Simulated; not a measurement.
# GaH5SO: geometry relaxation

- system: GaH5SO
- method: RHF/def2-SVP

The input holds or restrains some coordinates. It belongs to a series of runs on one base structure; here: pulled along the bonds that form and break, towards end A. Figures and captions count atoms from 1; the log counts them from 0 in places.

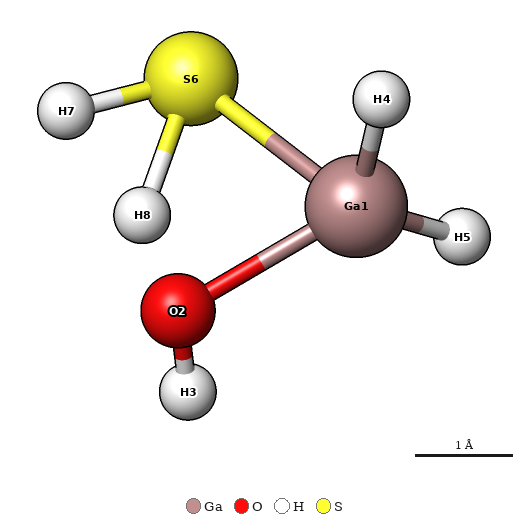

The starting structure (ball-and-stick view, seen at a tilt; atoms are numbered from 1 in the order of the input). Sticks mark near contacts.

### The input
```yaml
crystal:
  periodic: [false, false, false]
  atoms:
    - { symbol: Ga, position_ang: [0.0, 0.0, 0.0] }
    - { symbol: O, position_ang: [0.0, 0.0, 2.14] }
    - { symbol: H, position_ang: [-0.9095, -0.2814, 2.4771] }
    - { symbol: H, position_ang: [1.3596, 0.0, -0.785] }
    - { symbol: H, position_ang: [-1.3596, 0.0, -0.785] }
    - { symbol: S, position_ang: [0.1152, 2.4362, 0.8104] }
    - { symbol: H, position_ang: [0.6677, 2.4753, 2.0961] }
    - { symbol: H, position_ang: [0.0598, 1.2648, 1.9608] }
basis:
  gaussian: { orbitals: def2-SVP }
hamiltonian:
  xc: hf
relax:
  f_tol: 0.15
  max_steps: 25
  restrain:
    - { distance: [0, 5], at: 3.47, k: 30.0 }
    - { distance: [7, 1], at: 2.21, k: 30.0 }
    - { distance: [0, 1], at: 1.79, k: 30.0 }
    - { distance: [7, 5], at: 1.4, k: 30.0 }
```

Machine: 1 thread of Arm Neoverse V1, 24 GiB of memory available, shared host.

Launched with:
```bash
dft run input.yaml --threads 1 --pin off --max-ram 2048MiB --backend cpu --events-out ev --progress --plain --runs-dir out
```

### Output
```
The last accepted step is kept in [file] (removed where the run ends without a failure and the disk answers)
Engine: dft, aarch64-unknown-linux-gnu
Functional definition: HF
  exchange = exact_x
  correlation = 0
927 factors; integrals over basis functions are off by at most 3.3e-4 eV
mean field evaluation 1: about -65251.9541 eV, gradient 3.2e1 eV
mean field evaluation 2: about -65251.9555 eV, gradient 3.2e1 eV
mean field evaluation 4: about -65254.3163 eV, gradient 2.9e0 eV
mean field evaluation 8: about -65254.3497 eV, gradient 2.8e-4 eV
mean field -65254.34974574 eV, -2398.0531221689 hartree, gradient 2.4e-5 eV, S^2 0.000000; 0 other end points of the search recorded, 0 dependent functions left out
the calculation of the forces begins
reference -65254.34974574 eV, -2398.0531221689 hartree; 30, 30 occupied and 59, 59 virtual orbitals, 927 factors
relax step   1: F+E_penalty+E_count = -65254.34974574 eV  Δ(F+E_penalty+E_count) = +0.000e0 eV  max|allowed force component| = 3.188e0 eV/Å  E_restraint = 27.87665193 eV  max|allowed force component, restraints' pulls added| = 2.963e1 eV/Å  Δτ_max = 0.0000 Å  (29 SCF iters, accepted)
  distance Ga 0 - S 5 = 2.5700 Å
  distance H 7 - O 1 = 1.2788 Å
  distance Ga 0 - O 1 = 2.1400 Å
  distance H 7 - S 5 = 1.6428 Å
these checks for a lower state are left out or cut short: starts, cluster_reference, orbital_swaps, neighbouring_geometries, increment
927 factors; integrals over basis functions are off by at most 3.3e-4 eV
mean field evaluation 16: about -65254.1324 eV, gradient 2.7e-5 eV
mean field -65254.13243217 eV, -2398.0451360428 hartree, gradient 4.9e-5 eV, S^2 0.000000; 0 other end points of the search recorded, 0 dependent functions left out
[... from here on the field's lines of each further geometry are left out, up to the last ...]
relax step   2: F+E_penalty+E_count = -65254.13243217 eV  Δ(F+E_penalty+E_count) = +2.173e-1 eV  max|allowed force component| = 1.714e0 eV/Å  E_restraint = 11.94542074 eV  max|allowed force component, restraints' pulls added| = 2.232e1 eV/Å  Δτ_max = 0.1949 Å  (29 SCF iters, accepted)
relax step   3: F+E_penalty+E_count = -65254.31193431 eV  Δ(F+E_penalty+E_count) = -1.795e-1 eV  max|allowed force component| = 1.883e0 eV/Å  E_restraint = 2.75017805 eV  max|allowed force component, restraints' pulls added| = 8.594e0 eV/Å  Δτ_max = 0.1979 Å  (29 SCF iters, accepted)
relax step   4: F+E_penalty+E_count = -65255.15346993 eV  Δ(F+E_penalty+E_count) = -8.415e-1 eV  max|allowed force component| = 1.781e0 eV/Å  E_restraint = 0.07949650 eV  max|allowed force component, restraints' pulls added| = 1.781e0 eV/Å  Δτ_max = 0.1950 Å  (30 SCF iters, accepted)
relax step   5: F+E_penalty+E_count = -65255.93790457 eV  Δ(F+E_penalty+E_count) = -7.844e-1 eV  max|allowed force component| = 1.818e0 eV/Å  E_restraint = 0.00588842 eV  max|allowed force component, restraints' pulls added| = 1.781e0 eV/Å  Δτ_max = 0.1950 Å  (30 SCF iters, accepted)
relax step   6: F+E_penalty+E_count = -65256.30673788 eV  Δ(F+E_penalty+E_count) = -3.688e-1 eV  max|allowed force component| = 1.477e0 eV/Å  E_restraint = 0.00895352 eV  max|allowed force component, restraints' pulls added| = 1.464e0 eV/Å  Δτ_max = 0.1982 Å  (30 SCF iters, accepted)
relax step   7: F+E_penalty+E_count = -65256.43416232 eV  Δ(F+E_penalty+E_count) = -1.274e-1 eV  max|allowed force component| = 1.032e0 eV/Å  E_restraint = 0.01247803 eV  max|allowed force component, restraints' pulls added| = 4.433e-1 eV/Å  Δτ_max = 0.2000 Å  (29 SCF iters, accepted)
relax step   8: F+E_penalty+E_count = -65256.48625807 eV  Δ(F+E_penalty+E_count) = -5.210e-2 eV  max|allowed force component| = 9.418e-1 eV/Å  E_restraint = 0.01220302 eV  max|allowed force component, restraints' pulls added| = 2.220e-1 eV/Å  Δτ_max = 0.2000 Å  (29 SCF iters, accepted)
relax step   9: F+E_penalty+E_count = -65256.51327745 eV  Δ(F+E_penalty+E_count) = -2.702e-2 eV  max|allowed force component| = 8.785e-1 eV/Å  E_restraint = 0.01239698 eV  max|allowed force component, restraints' pulls added| = 2.039e-1 eV/Å  Δτ_max = 0.1997 Å  (30 SCF iters, accepted)
relax step  10: F+E_penalty+E_count = -65256.51967396 eV  Δ(F+E_penalty+E_count) = -6.397e-3 eV  max|allowed force component| = 8.685e-1 eV/Å  E_restraint = 0.01243862 eV  max|allowed force component, restraints' pulls added| = 1.706e-1 eV/Å  Δτ_max = 0.2000 Å  (29 SCF iters, accepted)
the calculation of the forces begins
reference -65256.52327614 eV, -2398.1329979379 hartree; 30, 30 occupied and 59, 59 virtual orbitals, 927 factors
relax step  11: F+E_penalty+E_count = -65256.52327614 eV  Δ(F+E_penalty+E_count) = -3.602e-3 eV  max|allowed force component| = 8.960e-1 eV/Å  E_restraint = 0.01239274 eV  max|allowed force component, restraints' pulls added| = 5.082e-2 eV/Å  Δτ_max = 0.0547 Å  (24 SCF iters, accepted)
```

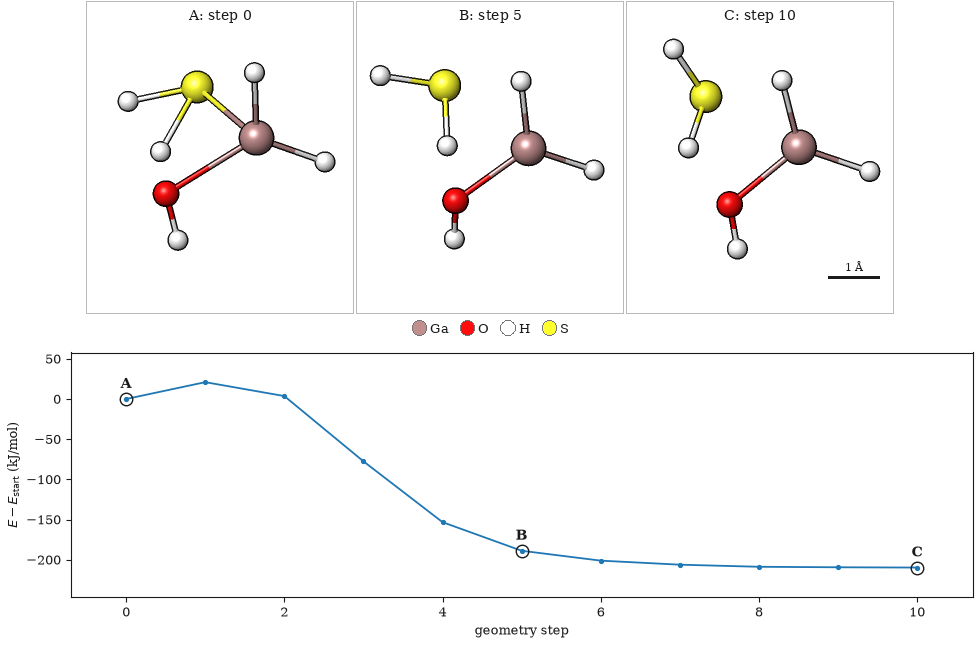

Frames of the restrained relaxation (ball-and-stick view, seen at a tilt) above the curves, on which the letters mark them (the first geometry is step 0 here and step 1 in the log).

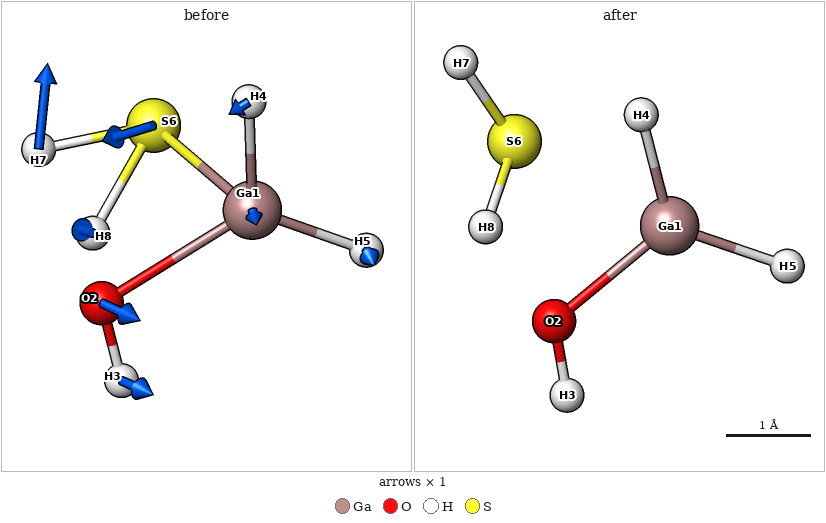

Before (left) and after (right) the restrained relaxation, at one scale (ball-and-stick view, seen at a tilt). The blue arrows give the displacements, at true length. The largest move after the best rigid fit is that of H7, 1.04 Å. Largest moves by element: H 1.04 Å, S 0.87 Å, O 0.60 Å, Ga 0.23 Å. Distances before and after: Ga1–S6 2.570 → 3.467 Å, Ga1–O2 2.140 → 1.793 Å, S6–H8 1.643 → 1.372 Å, O2–H3 1.010 → 0.944 Å. Bonds break: Ga1–S6 (2.57 → 3.47 Å). Among the angles that change: H7–S6–H8 52.4° → 94.4°, Ga1–O2–H3 109.5° → 119.9°, H4–Ga1–H5 120.0° → 127.7°. Over 10 geometry steps the energy falls by 209.7 kJ/mol. Largest force component: 3.2 eV/Å at the start, 0.9 eV/Å at the end. (Atoms are counted from 1 in the order of the input.)

```
  distance Ga 0 - S 5 = 3.4669 Å
  distance H 7 - O 1 = 2.2158 Å
  distance Ga 0 - O 1 = 1.7925 Å
  distance H 7 - S 5 = 1.3721 Å
927 factors; integrals over basis functions are off by at most 6.7e-4 eV
mean field -65256.52327614 eV, -2398.1329979379 hartree, gradient 5.5e-5 eV, S^2 0.000000; 1 other end points of the search recorded, 0 dependent functions left out
the calculation of the forces begins
reference -65256.52327614 eV, -2398.1329979379 hartree; 30, 30 occupied and 59, 59 virtual orbitals, 927 factors
Total energy: -65256.52327614 eV, -2398.1329979379 hartree
Atom 0 at    -0.040062    -0.219335     0.042190 Å, force    -0.007263     0.067134    -0.042377 eV/Å
Atom 1 at    -0.250216    -0.442681     1.808287 Å, force    -0.023094    -0.130609     0.052793 eV/Å
Atom 2 at    -1.088006    -0.710588     2.151991 Å, force     0.012956     0.000553    -0.019928 eV/Å
Atom 3 at     1.440685    -0.049795    -0.422970 Å, force    -0.004346     0.003766     0.005204 eV/Å
Atom 4 at    -1.320517    -0.327320    -0.856734 Å, force     0.005011     0.003162    -0.002069 eV/Å
Atom 5 at    -0.033220     2.923397     1.505845 Å, force    -0.021348    -0.840449     0.371065 eV/Å
Atom 6 at     1.300541     2.987761     1.498035 Å, force    -0.011010     0.000403     0.004601 eV/Å
Atom 7 at    -0.076006     1.733460     2.187756 Å, force     0.049094     0.896039    -0.369289 eV/Å
Dipole moment:    -0.062435    -0.150203    -0.033637 e Å
```

### Trajectory as extended XYZ (Å, eV, eV/Å), 11 frames, from step=1 to step=11
```
8
Properties=species:S:1:pos:R:3:forces:R:3 step=1 energy=-65254.34975
Ga    0.0000    0.0000    0.0000    0.6238   1.7124   0.7506
O     0.0000    0.0000    2.1400   -2.6222   0.3561  -0.7830
H    -0.9095   -0.2814    2.4771    2.7065   0.9504  -0.7305
H     1.3596    0.0000   -0.7850    0.0743  -0.7904   0.4351
H    -1.3596    0.0000   -0.7850   -0.1724  -0.4681   0.5454
S     0.1152    2.4362    0.8104    0.2141   1.1307   0.9202
H     0.6677    2.4753    2.0961    0.0971   0.2968  -1.3352
H     0.0598    1.2648    1.9608   -0.9211  -3.1880   0.1973
8
Properties=species:S:1:pos:R:3:forces:R:3 step=2 energy=-65254.13243
Ga   -0.0017   -0.1710    0.0261    0.2083   1.5535   1.2752
O    -0.0195   -0.1431    2.0598   -1.6723  -0.1213  -1.3043
H    -0.8998   -0.2833    2.4758    1.7139   0.0727  -0.8711
H     1.3587   -0.0132   -0.7775   -0.1286  -0.7045   0.5921
H    -1.3606   -0.0086   -0.7762    0.0281  -0.5140   0.5317
S     0.1138    2.6112    0.8961   -0.2916  -1.0056   1.2034
H     0.6818    2.4828    2.1075    1.0380   1.0586   0.2660
H     0.0605    1.4201    1.9029   -0.8956  -0.3395  -1.6929
8
Properties=species:S:1:pos:R:3:forces:R:3 step=3 energy=-65254.31193
Ga   -0.0095   -0.3084    0.0643    0.0407   1.5687   0.7483
O    -0.0383   -0.3128    1.9762   -1.2248  -0.2410  -0.9043
H    -0.8874   -0.2929    2.4595    1.3934  -0.2744  -1.0874
H     1.3519   -0.0240   -0.7642   -0.3831  -0.7856   0.7511
H    -1.3572   -0.0176   -0.7669    0.2054  -0.6160   0.5496
S     0.1110    2.7285    0.9665   -0.4996  -0.8742   0.5480
H     0.7085    2.5099    2.1232    1.8827   1.6335   1.1374
H     0.0543    1.6122    1.8557   -1.4147  -0.4109  -1.7428
8
Properties=species:S:1:pos:R:3:forces:R:3 step=4 energy=-65255.15347
Ga   -0.0280   -0.3884    0.0742    0.1455   1.3439  -0.5261
O    -0.0521   -0.4694    1.8709   -0.6579  -0.0582   0.3874
H    -0.8538   -0.3310    2.3838    0.7427  -0.3889  -0.7059
H     1.3349   -0.0930   -0.7102   -0.2078  -0.6795   0.5014
H    -1.3580   -0.0695   -0.7401   -0.0082  -0.4972   0.3196
S     0.1020    2.8665    1.0633    0.0550  -1.1308   1.3448
H     0.8388    2.6508    2.1577    1.5170   1.7811   0.1355
H    -0.0506    1.7288    1.8148   -1.5862  -0.3703  -1.4567
8
Properties=species:S:1:pos:R:3:forces:R:3 step=5 energy=-65255.93790
Ga   -0.0281   -0.3600    0.0568    0.0466   0.7578  -0.3311
O    -0.0565   -0.5172    1.8410   -0.2210  -0.0033   0.1946
H    -0.8434   -0.3659    2.3526    0.2522  -0.3200  -0.3342
H     1.3425   -0.1533   -0.6798    0.0413  -0.4369   0.2415
H    -1.3734   -0.1105   -0.7234   -0.1046  -0.2783   0.1582
S     0.1001    2.9170    1.1503    0.2566  -1.8020   1.8182
H     0.9748    2.7896    2.1732    0.4402   1.1212  -0.5531
H    -0.1828    1.6951    1.7436   -0.7112   0.9616  -1.1941
8
Properties=species:S:1:pos:R:3:forces:R:3 step=6 energy=-65256.30674
Ga   -0.0251   -0.3218    0.0356    0.0446   0.2838  -0.2852
O    -0.0534   -0.5131    1.8126   -0.3258  -0.0010   0.3008
H    -0.8573   -0.4549    2.3171    0.3124  -0.2247  -0.3083
H     1.3726   -0.2293   -0.6573    0.0048  -0.2201   0.1174
H    -1.4010   -0.1514   -0.7074   -0.0153  -0.1077   0.0715
S     0.1009    2.9405    1.2512    0.0691  -1.3544   1.0881
H     1.1148    2.9289    2.1566   -0.3819   0.1472  -0.5831
H    -0.3184    1.6959    1.7061    0.2921   1.4769  -0.4013
8
Properties=species:S:1:pos:R:3:forces:R:3 step=7 energy=-65256.43416
Ga    0.0021   -0.2720    0.0326   -0.0536   0.1704  -0.1588
O    -0.0663   -0.4432    1.8125   -0.3094  -0.2542   0.2901
H    -0.8861   -0.6412    2.2504    0.3141   0.0705  -0.2074
H     1.4154   -0.3432   -0.6214    0.0158  -0.0408   0.0407
H    -1.3807   -0.0748   -0.6867    0.0287  -0.0839  -0.0364
S     0.0235    2.9635    1.3025   -0.0767  -0.9828   0.5411
H     1.1786    2.9488    1.9852   -0.1076   0.0888  -0.1972
H    -0.3533    1.7570    1.8393    0.1888   1.0318  -0.2719
8
Properties=species:S:1:pos:R:3:forces:R:3 step=8 energy=-65256.48626
Ga   -0.0131   -0.2475    0.0189    0.0310   0.0647  -0.0728
O    -0.1212   -0.4175    1.7998   -0.1469  -0.2047   0.1513
H    -0.9393   -0.6738    2.2001    0.1037   0.0387  -0.0681
H     1.4327   -0.2878   -0.5695   -0.0170   0.0331   0.0166
H    -1.3725   -0.1839   -0.7609    0.0081  -0.0162  -0.0311
S    -0.0073    2.9484    1.3662    0.0464  -0.8841   0.5551
H     1.2541    2.9744    1.8294   -0.2220   0.0267  -0.1607
H    -0.3001    1.7827    2.0304    0.1967   0.9418  -0.3902
8
Properties=species:S:1:pos:R:3:forces:R:3 step=9 energy=-65256.51328
Ga   -0.0347   -0.2359    0.0230   -0.0430   0.0798  -0.0410
O    -0.2092   -0.4094    1.7992    0.0358  -0.1403   0.0582
H    -1.0293   -0.6984    2.1654   -0.0329  -0.0130  -0.0148
H     1.4289   -0.0998   -0.5024   -0.0115  -0.0065   0.0208
H    -1.3558   -0.3482   -0.8205    0.0464   0.0093  -0.0097
S     0.0003    2.9353    1.4251    0.0919  -0.8442   0.5286
H     1.3169    2.9707    1.6813   -0.1802   0.0365  -0.1058
H    -0.1839    1.7805    2.1433    0.0935   0.8785  -0.4362
8
Properties=species:S:1:pos:R:3:forces:R:3 step=10 energy=-65256.51967
Ga   -0.0442   -0.2162    0.0416    0.0817   0.1108  -0.0727
O    -0.2370   -0.4165    1.8118   -0.1841  -0.2590   0.0751
H    -1.0599   -0.7406    2.1471    0.0801   0.0732   0.0078
H     1.4432   -0.1043   -0.4192    0.0119   0.0364  -0.0288
H    -1.3181   -0.2838   -0.8696   -0.0165  -0.0197   0.0350
S    -0.0477    2.9275    1.5042    0.0587  -0.8360   0.3874
H     1.2884    2.9735    1.4834   -0.0561   0.0258   0.0017
H    -0.0914    1.7553    2.2151    0.0243   0.8685  -0.4055
8
Properties=species:S:1:pos:R:3:forces:R:3 step=11 energy=-65256.52328
Ga   -0.0401   -0.2193    0.0422   -0.0073   0.0671  -0.0424
O    -0.2502   -0.4427    1.8083   -0.0231  -0.1306   0.0528
H    -1.0880   -0.7106    2.1520    0.0130   0.0006  -0.0199
H     1.4407   -0.0498   -0.4230   -0.0043   0.0038   0.0052
H    -1.3205   -0.3273   -0.8567    0.0050   0.0032  -0.0021
S    -0.0332    2.9234    1.5058   -0.0213  -0.8404   0.3711
H     1.3005    2.9878    1.4980   -0.0110   0.0004   0.0046
H    -0.0760    1.7335    2.1878    0.0491   0.8960  -0.3693
```

### Results in brief

- outcome: converged under the restraints of the input
- total energy: −65256.5233 eV
- mean-field energy: −65256.5233 eV
- largest force (length of the vector) at the end, held atoms and coordinates included: 0.970 eV/Å
- wall time: 23 s
- peak memory: 0.18 GiB
